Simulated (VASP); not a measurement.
# WSe2 in VASP: how settings move the PBE single point

Aim: see what changed inputs do to the PBE single point of WSe2 in the fluorite structure. This is a trial cell built on a prototype, not taken from a measured structure, and it needn't be the compound's ground state.

The runs shown are made with VASP 6.6.1. PAW datasets, plane waves. The cell comes from a prototype generator: it can be a known phase or a hypothetical one. Spin polarisation is off.

### 1 Starting point

The cell comes from an earlier relaxation with r2SCAN in another program.

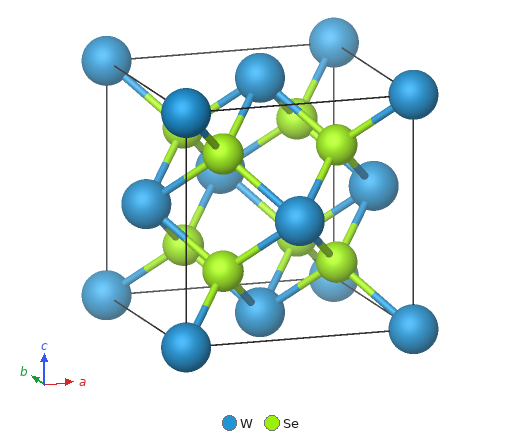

The structure, slightly off an axis: tungsten blue, selenium green. The conventional cell is drawn.

Coordinates:

```cif
data_structure
_symmetry_space_group_name_H-M 'P 1'
_symmetry_Int_Tables_number 1
_cell_length_a 4.3734
_cell_length_b 4.3734
_cell_length_c 4.3734
_cell_angle_alpha 60.000
_cell_angle_beta 60.000
_cell_angle_gamma 60.000
_cell_volume 59.15
loop_
_atom_site_label
_atom_site_type_symbol
_atom_site_fract_x
_atom_site_fract_y
_atom_site_fract_z
_atom_site_occupancy
W1 W 0.00000 0.00000 0.00000 1
Se1 Se 0.25000 0.25000 0.25000 1
Se2 Se 0.75000 0.75000 0.75000 1
```

### 2 Baseline

INCAR

```
ENCUT = 520.000000
SIGMA = 0.020000
EDIFF = 1.00e-07
GGA = PE
PREC = Accurate
IBRION = -1
ISIF = 2
ISMEAR = -1
NBANDS = 20
NELM = 120
NSW = 0
LASPH = .TRUE.
LCHARG = .FALSE.
LWAVE = .FALSE.
LREAL = .FALSE.
```

KPOINTS

```
KPOINTS created by Atomic Simulation Environment
0
Gamma
8 8 8
0 0 0
```

POSCAR

```
W  Se
 1.0000000000000000
     0.0000000000000000    3.0924832561503570    3.0924832561503570
     3.0924832561503570   -0.0000000000000000    3.0924832561503570
     3.0924832561503570    3.0924832561503570    0.0000000000000000
 W   Se
   1   2
Cartesian
 -0.0000000000000000  0.0000000000000000  0.0000000000000000
  1.5462416280751785  1.5462416280751785  1.5462416280751785
  4.6387248842255353  4.6387248842255353  4.6387248842255353
```

A file KPOINTS_OPT adds named points for the levels; it doesn't enter the self-consistent loop.

Potentials: the recommended PBE PAW datasets, 26 valence electrons.

Command:

```sh
mpirun -np 1 vasp_std
```

The closing lines of the self-consistent loop in OSZICAR:

```text
DAV:  13    -0.192118430838E+02   -0.93131E-06   -0.63630E-06  1332   0.117E-02    0.279E-03
DAV:  14    -0.192118433214E+02   -0.23762E-06   -0.68724E-07  1308   0.366E-03    0.353E-04
DAV:  15    -0.192118433172E+02    0.42369E-08   -0.23212E-08   868   0.855E-04
   1 F= -.19211843E+02 E0= -.19208593E+02  d E =-.650074E-02
```

Run time: 61 s. Hardware: 1 MPI rank of Intel Xeon Platinum 8488C, shared host; peak memory 0.23 GiB.

Values of the reference: energy (σ→0) -19.2086 eV, pressure 0.79 GPa, gap on the mesh -0.90 eV.

### 3 Altered input 1

INCAR

```
ENCUT = 520.000000
EDIFF = 1.00e-07
PREC = Accurate
IBRION = -1
ISIF = 2
NBANDS = 20
NSW = 0
LASPH = .TRUE.
LCHARG = .FALSE.
LWAVE = .FALSE.
LREAL = .FALSE.
NELECT = 25.9
ISMEAR = 2
SIGMA = 0.05
GGA = PS
NELM = 63
```

KPOINTS is that of step 2.

POSCAR is that of step 2.

Command:

```sh
mpirun -np 1 vasp_std
```

Printed to the terminal (iteration lines stand in OSZICAR):

```text
POSCAR found type information on POSCAR W Se
 POSCAR found :  2 types and       3 ions
 -----------------------------------------------------------------------------
|                                                                             |
|                                                                             |
|     You enforced a specific xc type in the INCAR file but a different       |
|     I HOPE YOU KNOW WHAT YOU ARE DOING!                                     |
|                                                                             |
 -----------------------------------------------------------------------------

 LDA part: xc-table for (Slater+PW92), standard interpolation
 POSCAR, INCAR and KPOINTS ok, starting setup
 FFT: planning ... GRIDC
 FFT: planning ... GRID_SOFT
 FFT: planning ... GRID
 WAVECAR not read
 entering main loop
 the old and the new charge density differ
    0.162E+01
```

OSZICAR:

```text
N       E                     dE             d eps       ncg     rms          rms(c)
DAV:   1     0.185010615527E+03    0.18501E+03   -0.12279E+04  1160   0.122E+03
DAV:   2    -0.133630358485E+02   -0.19837E+03   -0.19292E+03  1388   0.326E+02
DAV:   3    -0.224892660601E+02   -0.91262E+01   -0.89286E+01  1424   0.640E+01
DAV:   4    -0.226028642811E+02   -0.11360E+00   -0.11285E+00  1360   0.756E+00
DAV:   5    -0.226039401745E+02   -0.10759E-02   -0.10755E-02  1404   0.792E-01    0.162E+01
DAV:   6    -0.219714480756E+02    0.63249E+00   -0.10431E+01  1228   0.155E+01    0.557E+00
DAV:   7    -0.216356434006E+02    0.33580E+00   -0.25090E+00  1232   0.739E+00    0.499E+00
DAV:   8    -0.216001475677E+02    0.35496E-01   -0.18042E-01  1316   0.267E+00    0.314E-01
DAV:   9    -0.215982493640E+02    0.18982E-02   -0.67663E-03  1284   0.509E-01    0.187E-01
DAV:  10    -0.215981518384E+02    0.97526E-04   -0.37515E-03  1328   0.369E-01    0.115E-01
DAV:  11    -0.215980930843E+02    0.58754E-04   -0.62321E-04  1312   0.155E-01    0.299E-02
DAV:  12    -0.215980930166E+02    0.67730E-07   -0.20697E-05  1312   0.303E-02    0.603E-03
DAV:  13    -0.215980939763E+02   -0.95974E-06   -0.34366E-06  1304   0.105E-02    0.211E-03
DAV:  14    -0.215980940762E+02   -0.99891E-07   -0.16958E-07  1088   0.223E-03
   1 F= -.21598094E+02 E0= -.21597941E+02  d E =-.613751E-03
```

Parts of OUTCAR:

```text
k-points           NKPTS =     29   k-points in BZ     NKDIM =     29   number of bands    NBANDS=     20

   NELECT =      25.9000    total number of electrons

   dimension x,y,z NGX =    36 NGY =   36 NGZ =   36
   dimension x,y,z NGXF=    72 NGYF=   72 NGZF=   72

  energy-cutoff  :      520.00
  volume of cell :       59.15
      direct lattice vectors                 reciprocal lattice vectors
     0.000000000  3.092483256  3.092483256    -0.161682363  0.161682363  0.161682363
     3.092483256  0.000000000  3.092483256     0.161682363 -0.161682363  0.161682363
     3.092483256  3.092483256  0.000000000     0.161682363  0.161682363 -0.161682363

 k-points in reciprocal lattice and weights: KPOINTS created by Atomic Simulation Env
   0.00000000  0.00000000  0.00000000       0.002
   0.12500000  0.00000000  0.00000000       0.016
   0.25000000  0.00000000  0.00000000       0.016
   0.37500000  0.00000000  0.00000000       0.016
   0.50000000  0.00000000  0.00000000       0.008
   0.12500000  0.12500000  0.00000000       0.012
   0.25000000  0.12500000  0.00000000       0.047
   0.37500000  0.12500000  0.00000000       0.047
[... 21 more k-points ...]

 E-fermi :   6.6371

 k-point     1 :       0.0000    0.0000    0.0000
  band No.  band energies     occupation
      1     -67.4363      2.00000
      2     -31.6316      2.00000
      3     -31.6316      2.00000
      4     -31.6316      2.00000
      5      -9.0071      2.00000
      6      -4.7678      2.00000
      7       0.8379      2.00000
      8       0.8379      2.00000
      9       0.8379      2.00000
     10       5.8552      2.00000
     11       5.8552      2.00000
     12       6.2110      2.00000
     13       6.2110      2.00000
     14       6.2110      2.00000
     15      10.7577      0.00000
     16      10.9636      0.00000
     17      10.9636      0.00000
     18      10.9636      0.00000
     19      11.1019      0.00000
     20      11.1019      0.00000

 k-point     2 :       0.1250    0.0000    0.0000
  band No.  band energies     occupation
      1     -67.4362      2.00000
      2     -31.6341      2.00000
      3     -31.6320      2.00000
      4     -31.6320      2.00000
      5      -8.8596      2.00000
      6      -5.0416      2.00000
      7       0.9469      2.00000
      8       0.9469      2.00000
      9       1.2721      2.00000
     10       5.0788      2.00000
     11       5.0788      2.00000
     12       5.4276      2.00000
     13       6.8472      0.00000
     14       6.8472      0.00000
     15       9.3941      0.00000
     16      10.3717      0.00000
     17      10.3717      0.00000
     18      11.4148      0.00000
     19      11.9843      0.00000
     20      11.9843      0.00000

[... the tables of k-points 3 to 29 left out ...]

  Total       -2.7983481     -2.7983481     -2.7983481     -0.0000000      0.0000000      0.0000000
  in kB      -75.7984384    -75.7984384    -75.7984384     -0.0000000      0.0000000      0.0000000
  external PRESSURE =     -75.7984384 kB  Pullay stress =       0.0000000 kB

 POSITION                                       TOTAL-FORCE (eV/Angst)
 -----------------------------------------------------------------------------------
      0.00000      0.00000      0.00000        -0.000000     -0.000000     -0.000000
      1.54624      1.54624      1.54624         0.000000      0.000000     -0.000000
      4.63872      4.63872      4.63872        -0.000000      0.000000      0.000000
 -----------------------------------------------------------------------------------
    total drift:                               -0.000000      0.000000      0.000000

  FREE ENERGIE OF THE ION-ELECTRON SYSTEM (eV)
  ---------------------------------------------------
  free  energy   TOTEN  =       -21.5980940762 eV

  energy  without entropy=      -21.5974803255  energy(sigma->0) =      -21.59794064
```

It took 47 s on 1 MPI rank of Intel Xeon Platinum 8488C, shared host; peak memory 0.2 GiB.

Changed: NELECT = 25.9, ISMEAR = 2, SIGMA = 0.05, GGA = PS, NELM = 63. The run ends normally. Its total energy is on another scale than the reference's; the pressure goes from 0.8 to -7.6 GPa. The functional is now PBEsol, on datasets made with PBE. The pressure of a charged cell depends on the background and is no physical response. The cell is charged, with a uniform background to balance it.

### 4 Altered input 2

Changes to INCAR since step 2:

```diff
@@ -9,3 +9,2 @@
 NBANDS = 20
-NELM = 120
 NSW = 0
@@ -15 +14,3 @@
 LREAL = .FALSE.
+NELECT = 25.98
+NELM = 50
```

KPOINTS

```
KPOINTS created by Atomic Simulation Environment
0
Monkhorst-Pack
8 8 8
0 0 0
```

POSCAR is that of step 2.

Command:

```sh
mpirun -np 1 vasp_std
```

Printed to the terminal (iteration lines stand in OSZICAR):

```text
POSCAR found type information on POSCAR W Se
 POSCAR found :  2 types and       3 ions
 LDA part: xc-table for (Slater+PW92), standard interpolation
 POSCAR, INCAR and KPOINTS ok, starting setup
 FFT: planning ... GRIDC
 FFT: planning ... GRID_SOFT
 FFT: planning ... GRID
 WAVECAR not read
 entering main loop
 the old and the new charge density differ
    0.157E+01
```

OSZICAR:

```text
N       E                     dE             d eps       ncg     rms          rms(c)
DAV:   1     0.192472538669E+03    0.19247E+03   -0.12146E+04  2400   0.122E+03
DAV:   2    -0.101980273779E+02   -0.20267E+03   -0.19697E+03  2776   0.330E+02
DAV:   3    -0.201278808359E+02   -0.99299E+01   -0.96973E+01  2920   0.659E+01
DAV:   4    -0.202739958480E+02   -0.14612E+00   -0.14564E+00  2860   0.815E+00
DAV:   5    -0.202753184788E+02   -0.13226E-02   -0.13223E-02  2976   0.860E-01    0.157E+01
DAV:   6    -0.197084807310E+02    0.56684E+00   -0.11025E+01  2512   0.155E+01    0.559E+00
DAV:   7    -0.193916251299E+02    0.31686E+00   -0.28818E+00  2540   0.750E+00    0.501E+00
DAV:   8    -0.193543370996E+02    0.37288E-01   -0.16306E-01  2748   0.270E+00    0.216E-01
DAV:   9    -0.193542231215E+02    0.11398E-03   -0.32471E-03  2796   0.412E-01    0.158E-01
DAV:  10    -0.193543953858E+02   -0.17226E-03   -0.14383E-03  2784   0.263E-01    0.955E-02
DAV:  11    -0.193543966585E+02   -0.12727E-05   -0.14042E-04  2844   0.907E-02    0.145E-02
DAV:  12    -0.193544172730E+02   -0.20614E-04   -0.40932E-05  2588   0.336E-02    0.553E-03
DAV:  13    -0.193544174931E+02   -0.22015E-06   -0.31354E-06  3108   0.728E-03    0.157E-03
DAV:  14    -0.193544178721E+02   -0.37894E-06   -0.46969E-07  2612   0.429E-03    0.655E-04
DAV:  15    -0.193544178935E+02   -0.21458E-07   -0.95395E-09  1812   0.719E-04
   1 F= -.19354418E+02 E0= -.19352145E+02  d E =-.454675E-02
```

Parts of OUTCAR:

```text
k-points           NKPTS =     60   k-points in BZ     NKDIM =     60   number of bands    NBANDS=     20

   NELECT =      25.9800    total number of electrons

   dimension x,y,z NGX =    36 NGY =   36 NGZ =   36
   dimension x,y,z NGXF=    72 NGYF=   72 NGZF=   72

  energy-cutoff  :      520.00
  volume of cell :       59.15
      direct lattice vectors                 reciprocal lattice vectors
     0.000000000  3.092483256  3.092483256    -0.161682363  0.161682363  0.161682363
     3.092483256  0.000000000  3.092483256     0.161682363 -0.161682363  0.161682363
     3.092483256  3.092483256  0.000000000     0.161682363  0.161682363 -0.161682363

 k-points in reciprocal lattice and weights: KPOINTS created by Atomic Simulation Env
   0.06250000  0.06250000  0.06250000       0.004
   0.18750000  0.06250000  0.06250000       0.012
   0.31250000  0.06250000  0.06250000       0.012
   0.43750000  0.06250000  0.06250000       0.012
  -0.43750000  0.06250000  0.06250000       0.012
  -0.31250000  0.06250000  0.06250000       0.012
  -0.18750000  0.06250000  0.06250000       0.012
  -0.06250000  0.06250000  0.06250000       0.012
[... 52 more k-points ...]

 E-fermi :   6.7956

 k-point     1 :       0.0625    0.0625    0.0625
  band No.  band energies     occupation
      1     -67.3480      2.00000
      2     -31.5492      2.00000
      3     -31.5487      2.00000
      4     -31.5487      2.00000
      5      -8.7960      2.00000
      6      -4.6650      2.00000
      7       1.0264      2.00000
      8       1.0264      2.00000
      9       1.1144      2.00000
     10       5.6700      2.00000
     11       5.6700      2.00000
     12       6.1486      2.00000
     13       6.6616      1.99753
     14       6.6616      1.99753
     15      10.3277      0.00000
     16      10.8050      0.00000
     17      10.8050      0.00000
     18      11.1945      0.00000
     19      11.6478      0.00000
     20      11.6478      0.00000

 k-point     2 :       0.1875    0.0625    0.0625
  band No.  band energies     occupation
      1     -67.3479      2.00000
      2     -31.5521      2.00000
      3     -31.5495      2.00000
      4     -31.5490      2.00000
      5      -8.6019      2.00000
      6      -5.0029      2.00000
      7       1.0727      2.00000
      8       1.2180      2.00000
      9       1.7093      2.00000
     10       4.7358      2.00000
     11       4.8554      2.00000
     12       5.8851      2.00000
     13       6.6891      1.99030
     14       7.2979      0.00000
     15       9.3636      0.00000
     16       9.9814      0.00000
     17      10.9221      0.00000
     18      11.8058      0.00000
     19      11.8346      0.00000
     20      12.8865      0.00000

[... the tables of k-points 3 to 60 left out ...]

  Total        0.2468116      0.2468116      0.2468116     -0.0000000      0.0000000     -0.0000000
  in kB        6.6853499      6.6853499      6.6853499     -0.0000000      0.0000000     -0.0000000
  external PRESSURE =       6.6853499 kB  Pullay stress =       0.0000000 kB

 POSITION                                       TOTAL-FORCE (eV/Angst)
 -----------------------------------------------------------------------------------
      0.00000      0.00000      0.00000         0.000000      0.000000      0.000000
      1.54624      1.54624      1.54624        -0.000000     -0.000000     -0.000000
      4.63872      4.63872      4.63872         0.000000      0.000000     -0.000000
 -----------------------------------------------------------------------------------
    total drift:                               -0.000000      0.000000      0.000000

  FREE ENERGIE OF THE ION-ELECTRON SYSTEM (eV)
  ---------------------------------------------------
  free  energy   TOTEN  =       -19.3544178935 eV

  energy  without entropy=      -19.3498711468  energy(sigma->0) =      -19.35214452
```

Wall time 81 s (1 MPI rank of Intel Xeon Platinum 8488C, shared host); peak memory 0.22 GiB.

Changed: NELECT = 25.98, NELM = 50, shifted mesh. The run ends normally. Its total energy is on another scale than the reference's. The pressure of a charged cell depends on the background and is no physical response. The cell is charged, with a uniform background to balance it.

### 5 All runs together

| run | changed | ending | energy change (meV/atom) | pressure (GPa) | gap on the mesh (eV; negative: overlap) | electronic steps | time | usable |
| --- | --- | --- | --- | --- | --- | --- | --- | --- |
| ref. | – | converged | 0 | 0.8 | -0.90 | 15 | 61 s | yes |
| 1 | NELECT = 25.9, ISMEAR = 2, SIGMA = 0.05, GGA = PS, NELM = 63 | converged | – | -7.6 | – | 14 | 47 s | no |
| 2 | NELECT = 25.98, NELM = 50, shifted mesh | converged | – | 0.7 | – | 15 | 81 s | no |

Of 2 altered inputs, 2 ended normally on a faulty or unsound input.
